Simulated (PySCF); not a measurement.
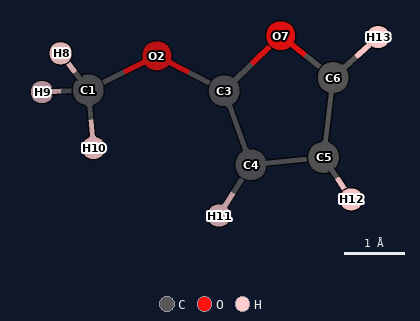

Fig. 1: The input geometry (ball-and-stick view, seen at a tilt; atoms are numbered from 1 in the order of the input).

# C$_{5}$H$_{6}$O$_{2}$: NMR shielding calculation

C$_{5}$H$_{6}$O$_{2}$, computed with GIAO PBE0/pcSseg-1 NMR shielding, non-relativistic, gas phase (PySCF 2.14.0).

The geometry comes from this level: GFN2-xTB, MD frame at 6600 fs, 900 K. Figures and captions count atoms from 1; the log counts them from 0 in places.

## Input
```
{"job": {"kind": "nmr", "xc": "PBE0", "basis": "pcSseg-1", "pop": false}, "charge": 0, "multiplicity": 1}
C      3.745880    -7.088712    -3.864623
O      2.565469    -6.532239    -3.431484
C      2.792553    -5.618300    -2.425686
C      3.519890    -4.529487    -2.340520
C      3.378094    -4.148927    -0.895797
C      2.526658    -5.056472    -0.287118
O      2.045549    -5.841718    -1.203821
H      3.883499    -8.053895    -3.506157
H      3.604326    -7.217531    -5.066843
H      4.584554    -6.507500    -3.748082
H      4.143409    -4.160033    -3.146405
H      4.021358    -3.618894    -0.261879
H      1.945199    -5.179506     0.634858
```

The first line tells a small driver script what to run in PySCF; the rest is the geometry in Å.

Launch command:
```bash
OMP_NUM_THREADS=1 python <driver script> task.json out
```

## Output
```
coarse grid: 11328 points
cycle   1  E = -343.9222161428  dE =  1.352e+00  |g| = 6.394e-01  |ddm| = 3.307e+00
cycle   2  E = -343.8603528612  dE =  6.186e-02  |g| = 8.851e-01  |ddm| = 1.038e+00
cycle   3  E = -343.9988416582  dE = -1.385e-01  |g| = 9.331e-02  |ddm| = 6.131e-01
cycle   4  E = -344.0000342866  dE = -1.193e-03  |g| = 5.549e-02  |ddm| = 1.058e-01
cycle   5  E = -344.0006895339  dE = -6.552e-04  |g| = 1.583e-02  |ddm| = 5.313e-02
cycle   6  E = -344.0007476804  dE = -5.815e-05  |g| = 3.923e-03  |ddm| = 1.654e-02
cycle   7  E = -344.0007509070  dE = -3.227e-06  |g| = 1.185e-03  |ddm| = 3.950e-03
final grid: 110688 points
cycle   8  E = -344.0640288808  dE = -2.190e-05  |g| = 1.282e-02  |ddm| = 2.400e-02
cycle   9  E = -344.0639763488  dE =  5.253e-05  |g| = 2.112e-02  |ddm| = 2.046e-02
cycle  10  E = -344.0640576263  dE = -8.128e-05  |g| = 2.509e-03  |ddm| = 1.428e-02
cycle  11  E = -344.0640591148  dE = -1.489e-06  |g| = 4.345e-04  |ddm| = 2.300e-03
cycle  12  E = -344.0640591526  dE = -3.780e-08  |g| = 1.271e-04  |ddm| = 4.216e-04
cycle  13  E = -344.0640591562  dE = -3.587e-09  |g| = 2.357e-05  |ddm| = 1.165e-04
cycle  14  E = -344.0640591563  dE = -1.122e-10  |g| = 1.023e-05  |ddm| = 2.883e-05
```

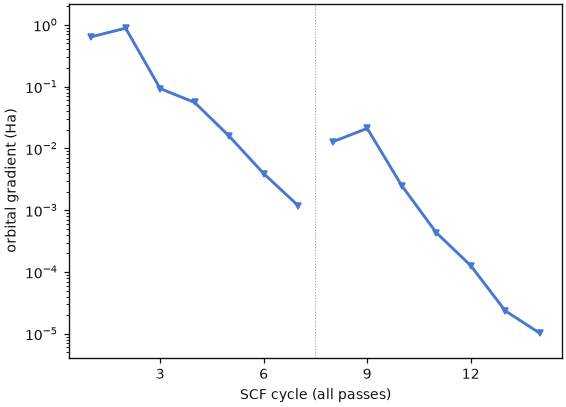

Fig. 2: Convergence of the self-consistent field: orbital gradient against the SCF cycle. The dotted line marks the change from a coarse to the final integration grid. The first 7 cycles use a coarse grid, the final grid takes over at cycle 8, and the field converges after 14 cycles in all.

```
converged SCF energy = -344.0640591563

GIAO shielding tensors (ppm)
atom      isotropic    diamagn.    paramagn.     s11        s22        s33       span
  0 C      123.515     224.021    -100.506     85.971     99.948    184.625     98.654
  1 O      258.171     398.719    -140.548    178.583    253.952    341.979    163.396
  2 C        0.489     257.663    -257.174    -66.639     19.970     48.135    114.774
  3 C       92.382     249.944    -157.562     19.146     81.034    176.964    157.818
  4 C       70.635     240.050    -169.415     -8.239     79.609    140.536    148.775
  5 C       38.822     259.228    -220.406    -59.440     49.694    126.213    185.653
  6 O        0.601     395.387    -394.786   -137.605    -23.705    163.113    300.718
  7 H       28.616      17.801      10.815     24.685     26.106     35.056     10.370
  8 H       25.407      17.018       8.389     21.763     23.031     31.426      9.663
  9 H       29.276      18.984      10.293     25.407     27.910     34.511      9.104
 10 H       25.342      30.820      -5.478     22.856     25.316     27.854      4.998
 11 H       26.096      33.817      -7.722     24.029     25.786     28.472      4.444
 12 H       23.765      33.719      -9.954     20.629     24.523     26.144      5.515
```

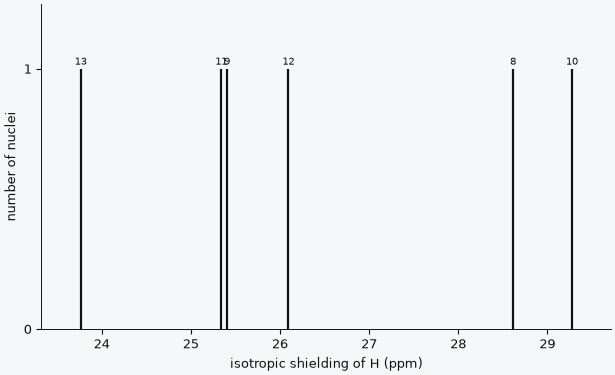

Fig. 3: Isotropic shieldings of the hydrogen nuclei in this fixed geometry, labelled by atom number; shielding grows to the right, so chemical shift grows to the left. The least shielded is H13 (23.8 ppm), the most shielded H10 (29.3 ppm).

## Results in brief

| quantity | value |
| --- | --- |
| outcome | converged |
| total energy | −344.064059 hartree |
| HOMO | −6.37 eV |
| LUMO | 0.36 eV |
| dipole moment | 2.12 D |
| isotropic shielding, C | 0.5 to 123.5 ppm |
| isotropic shielding, O | 0.6 to 258.2 ppm |
| isotropic shielding, H | 23.8 to 29.3 ppm |
| hardware | 1 CPU thread, shared host |
| wall time | 22 s |
| peak memory | 0.74 GiB |

Hardware: one thread of Arm Neoverse N1. The machine was shared with other jobs.
